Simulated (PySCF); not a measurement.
C7H5NO2 (SMILES C#Cc1c[n+]([O-])ccc1O)

Input

```
{"job": {"xc": "PBE0", "basis": "pcSseg-1", "kind": "nmr", "pop": true}, "charge": 0, "multiplicity": 1}
C      3.148465     0.666386    -0.143593
C      1.957586     0.530128    -0.065757
C      0.568259     0.260951     0.002343
C     -0.330469     1.272899     0.291700
N     -1.661112     1.055097     0.365032
O     -2.454603     1.992647     0.629730
C     -2.117842    -0.203217     0.144635
C     -1.277144    -1.248246    -0.146349
C      0.097849    -1.043728    -0.226458
O      0.917649    -2.077675    -0.514584
H      4.181333     0.842512    -0.199393
H     -0.008121     2.286679     0.473125
H     -3.187607    -0.320471     0.215582
H     -1.674114    -2.235373    -0.315610
H      1.835458    -1.770597    -0.532316
```

Launched as:

```sh
OMP_NUM_THREADS=1 python ens_run.py task.json out
```

Geometry: GFN2-xTB.

All numbers below come from PySCF 2.14.0, PBE0/pcSseg-1, SCF density, gas phase, non-relativistic.

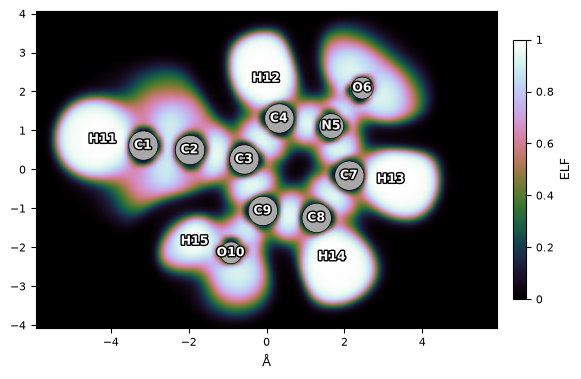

Figure 1. ELF on the molecular plane. Grey discs cover the atomic cores.

**What do the fields say about this system?**

- Atoms in the plane: C, N, O and H.
- C–C (1.20 Å): the ELF peaks at about 0.85 between the atoms (a multiple bond).
- N–O (1.26 Å): the ELF peaks at about 0.85 between the atoms: localised, covalent bonding.
- C–N (1.35 Å): the ELF peaks at about 0.95 between the atoms: localised, covalent bonding.
- C–O (1.35 Å): the ELF peaks at about 0.90 between the atoms; a shared but strongly polarised pair.
- O–H (0.97 Å): the ELF climbs to about 1 towards the hydrogen, as it does in any bond to H: an ordinary covalent bond to hydrogen.
- The ELF also peaks beside O10 and O6, away from the bonds: lone-pair regions.

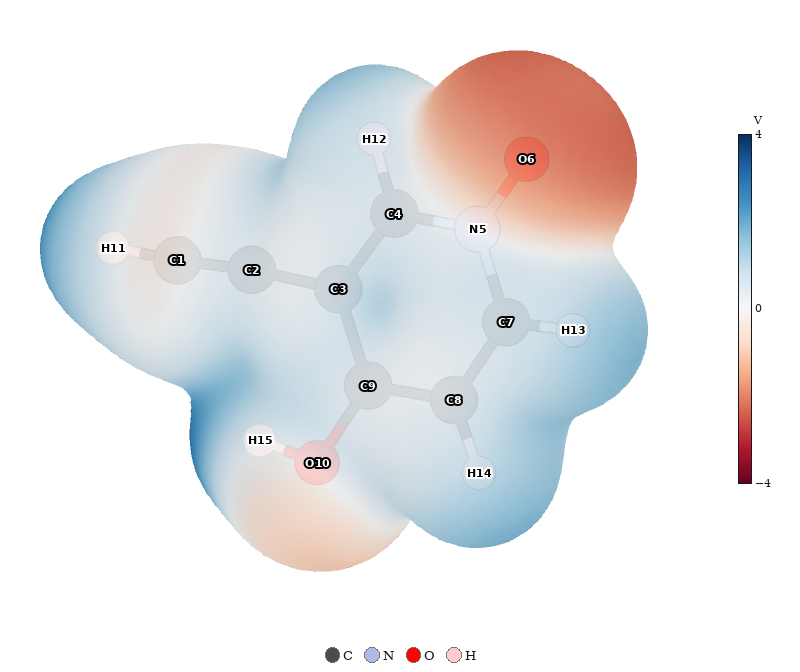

Figure 2. The molecular electrostatic potential painted on the density surface at 0.004 e/bohr³, seen at a tilt; the colour scale runs from red (negative) to blue (positive).

**Which sites attract a positive test charge, and which a negative one?**

A positive charge is drawn to the negative regions and a negative charge to the positive ones. The most negative region (about −2.2 V) lies over O6, the most positive (about +3.2 V) over H15. O6 is a likely acceptor of a hydrogen bond.

Run time: the PBE0/pcSseg-1 NMR shielding run behind this (15 atoms in its input) needed 35 s on one thread of Arm Neoverse V1, with a peak memory of 0.99 GiB. The host was shared with other jobs.
